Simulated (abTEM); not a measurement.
# Diffracted beams against thickness: CaSi₂ along [100]

CaSi₂ in the trigonal space group P3̄m1; a = 3.904 Å and c = 4.920 Å. A parallel beam of 300 keV electrons enters along [100]; the intensities behind ever thicker crystals come from a multislice simulation (abTEM) with the atoms at rest. Each diffracted beam stands for itself alone; its equivalents by symmetry are as strong.

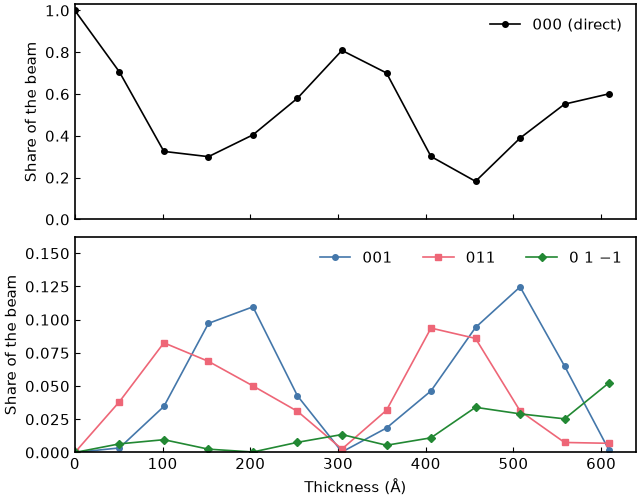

The direct beam falls to 30 % near 152 Å and is back at 81 % near 304 Å. Electrons scatter so strongly that those in the diffracted beams are scattered back again; in thick crystals intensity swings to and fro between the beams. The strongest diffracted beam, 001, reaches 12.5 % at 508 Å. The points lie 51 Å apart, so quicker swings would not show. Whether CaSi₂ takes this structure at room conditions isn't tested here.

Cost of the run (abTEM, diffraction pattern, CaSi2): 39 s of wall time on 1 thread of Intel Xeon at 2.80GHz (Skylake/Cascade Lake), shared host.
